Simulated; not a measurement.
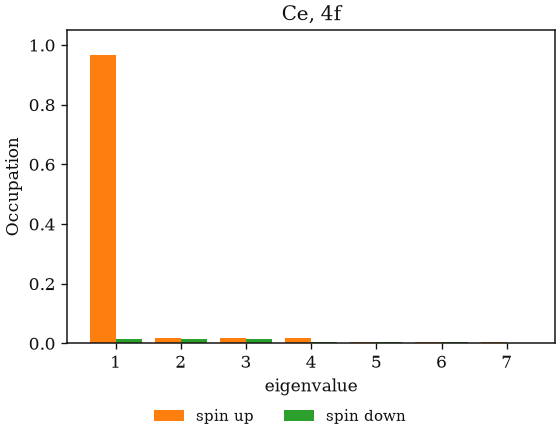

Eigenvalues of the local occupation matrix of the f shell (Löwdin-orthogonalised atomic projectors).

Structure: CeN, space group Fm-3m (No. 225), 2 atoms in the cell, rocksalt type.

DFT PBEsol+U, scalar-relativistic, plane waves, PAW, Ueff = 6 eV on Ce f, spin-polarised, 5×5×5 k mesh, 420 eV cutoff, Gaussian smearing of 0.05 eV.

### How many states of the shell are filled, counting eigenvalues over 0.6?

Counting eigenvalues over 0.6 as filled, Ce has 1 filled f state (f¹), 1 up and 0 down; the eigenvalues sum to 1.1.

The run may have settled in a state above the lowest, so this need not be the ground state. The k mesh is coarse for this system. The cell is at 16 GPa in this functional.

Run time: the PBEsol+U single point behind this (2 atoms in its input) took 4.2 s of wall time on 4 threads of Arm Neoverse V2, with a peak memory of 0.35 GiB. The host was shared with other jobs. The program was a development build.
